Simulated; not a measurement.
Single-point calculation, with input and output: SiHF₃

The run: single-point calculation of SiHF₃, SMILES F[SiH](F)F. Method and program: MRCI/def2-mTZVP, RHF.

The geometry comes from this level: PBE0-D4/def2-TZVP.

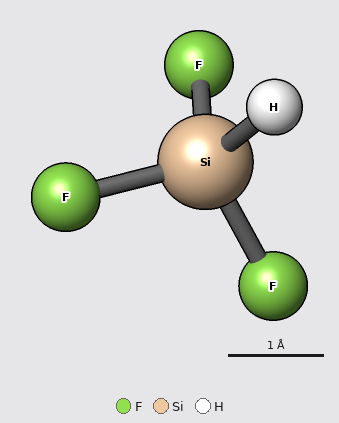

Figure 1. The input geometry (ball-and-stick view, seen at a tilt).

### Input
```yaml
crystal:
  periodic: [false, false, false]
  atoms:
    - {symbol: F, position_ang: [-0.447100, -0.082200, 1.491300]}
    - {symbol: Si, position_ang: [0.040700, 0.001700, -0.001800]}
    - {symbol: F, position_ang: [-0.597100, 1.281400, -0.657200]}
    - {symbol: F, position_ang: [-0.495900, -1.263300, -0.767200]}
    - {symbol: H, position_ang: [1.499400, 0.062400, -0.065100]}
basis:
  gaussian:
    orbitals: def2-mTZVP
correlation:
  method: fic_mrcisd_q
  active_space: {window: {electrons: 8, orbitals: 8}}
```

Launched with:
```bash
dft run job.yaml --threads 1 --pin off --max-ram 2610MiB --events-out events.jsonl --progress --plain --runs-dir runs
```

### What the program printed
```
Functional definition: HF
  name "HF"
  exchange = exact_x
  correlation = 0
656 factors; integrals over basis functions are off by at most 8.7e-4 eV
mean field evaluation 1: about -16002.2619 eV, gradient 4.1e1 eV
mean field evaluation 2: about -16002.2812 eV, gradient 4.1e1 eV
mean field evaluation 4: about -16004.9228 eV, gradient 1.8e0 eV
mean field evaluation 8: about -16004.9349 eV, gradient 5.4e-2 eV
mean field -16004.93492511 eV, -588.1705099633 hartree, gradient 2.6e-6 eV, S^2 0.000000; 0 other end points of the search recorded, 0 dependent functions left out
reference -16004.93492511 eV, -588.1705099633 hartree; 21, 21 occupied and 61, 61 virtual orbitals, 656 factors
state -16008.71118124 eV, -588.3092848164 hartree
contracted CI cycle   1: correlation 0.00000000 eV, 0.0000000000 hartree, residual 4.66e1 eV
contracted CI cycle   2: correlation -12.82077535 eV, -0.4711548040 hartree, residual 6.69e0 eV
contracted CI cycle   3: correlation -13.18025494 eV, -0.4843654350 hartree, residual 1.70e0 eV
contracted CI cycle   4: correlation -13.20710122 eV, -0.4853520176 hartree, residual 5.63e-1 eV
contracted CI cycle   5: correlation -13.21019080 eV, -0.4854655579 hartree, residual 2.30e-1 eV
contracted CI cycle   6: correlation -13.21065103 eV, -0.4854824708 hartree, residual 9.21e-2 eV
contracted CI cycle   7: correlation -13.21071488 eV, -0.4854848172 hartree, residual 3.10e-2 eV
contracted CI cycle   8: correlation -13.21072314 eV, -0.4854851207 hartree, residual 1.01e-2 eV
contracted CI cycle   9: correlation -13.21072391 eV, -0.4854851490 hartree, residual 4.48e-3 eV
contracted CI cycle  10: correlation -13.21072405 eV, -0.4854851544 hartree, residual 1.42e-3 eV
state -16008.71118124 eV, -588.3092848164 hartree; corrected -16023.24798976 eV, -588.8435026760 hartree
state -16007.12199779 eV, -588.2508834018 hartree
contracted CI cycle   1: correlation 0.00000000 eV, 0.0000000000 hartree, residual 4.94e1 eV
contracted CI cycle   2: correlation -14.04695544 eV, -0.5162160910 hartree, residual 8.02e0 eV
contracted CI cycle   3: correlation -14.50003651 eV, -0.5328665134 hartree, residual 1.93e0 eV
contracted CI cycle   4: correlation -14.53111620 eV, -0.5340086708 hartree, residual 5.60e-1 eV
contracted CI cycle   5: correlation -14.53377917 eV, -0.5341065331 hartree, residual 1.86e-1 eV
contracted CI cycle   6: correlation -14.53408456 eV, -0.5341177562 hartree, residual 7.14e-2 eV
contracted CI cycle   7: correlation -14.53412314 eV, -0.5341191737 hartree, residual 2.44e-2 eV
contracted CI cycle   8: correlation -14.53412794 eV, -0.5341193500 hartree, residual 8.33e-3 eV
contracted CI cycle   9: correlation -14.53412845 eV, -0.5341193689 hartree, residual 2.75e-3 eV
contracted CI cycle  10: correlation -14.53412851 eV, -0.5341193711 hartree, residual 9.87e-4 eV
state -16007.12199779 eV, -588.2508834018 hartree; corrected -16023.20603711 eV, -588.8419609448 hartree
state -16008.71118124 eV, -588.3092848164 hartree; corrected -16023.24798976 eV, -588.8435026760 hartree
state -16006.64901955 eV, -588.2335017721 hartree
contracted CI cycle   1: correlation 0.00000000 eV, 0.0000000000 hartree, residual 5.02e1 eV
contracted CI cycle   2: correlation -14.31896934 eV, -0.5262124176 hartree, residual 8.83e0 eV
contracted CI cycle   3: correlation -14.85106761 eV, -0.5457666684 hartree, residual 1.98e0 eV
contracted CI cycle   4: correlation -14.88491237 eV, -0.5470104403 hartree, residual 5.90e-1 eV
contracted CI cycle   5: correlation -14.88782831 eV, -0.5471175990 hartree, residual 2.03e-1 eV
contracted CI cycle   6: correlation -14.88818983 eV, -0.5471308847 hartree, residual 7.58e-2 eV
contracted CI cycle   7: correlation -14.88823237 eV, -0.5471324479 hartree, residual 2.29e-2 eV
contracted CI cycle   8: correlation -14.88823663 eV, -0.5471326044 hartree, residual 7.49e-3 eV
contracted CI cycle   9: correlation -14.88823705 eV, -0.5471326200 hartree, residual 2.27e-3 eV
state -16006.64901955 eV, -588.2335017721 hartree; corrected -16023.15411676 eV, -588.8400529069 hartree
state -16008.71118124 eV, -588.3092848164 hartree; corrected -16023.24798976 eV, -588.8435026760 hartree
2 active orbitals were swapped for others, from the solution at -16006.64899144 eV, -588.2335007390 hartree to that at -16007.12197935 eV, -588.2508827242 hartree; typed "places" are swapped only where nearly empty or full, and so, without "given_window_search", are "orbital_numbers", "shells" and a window whose orbitals a file names under [Active]
2 active orbitals were swapped for others, from the solution at -16007.12197935 eV, -588.2508827242 hartree to that at -16007.98638760 eV, -588.2826491414 hartree; typed "places" are swapped only where nearly empty or full, and so, without "given_window_search", are "orbital_numbers", "shells" and a window whose orbitals a file names under [Active]
2 active orbitals were swapped for others, from the solution at -16007.98638760 eV, -588.2826491414 hartree to that at -16008.71114205 eV, -588.3092833763 hartree; typed "places" are swapped only where nearly empty or full, and so, without "given_window_search", are "orbital_numbers", "shells" and a window whose orbitals a file names under [Active]
Total energy: -16023.24798976 eV, -588.8435026760 hartree
```

### Summary

| quantity | value |
| --- | --- |
| outcome | converged |
| total energy | −588.843503 hartree |
| SCF energy | −588.170510 hartree |
| correlation energy | −0.672993 hartree |
| basis functions | 82 |
| SCF solution under orbital rotations | stable |
| hardware | 1 thread of Arm Neoverse V1, 24 GiB of memory available, shared host |
| wall time | 86 s |
| peak memory | 0.47 GiB |
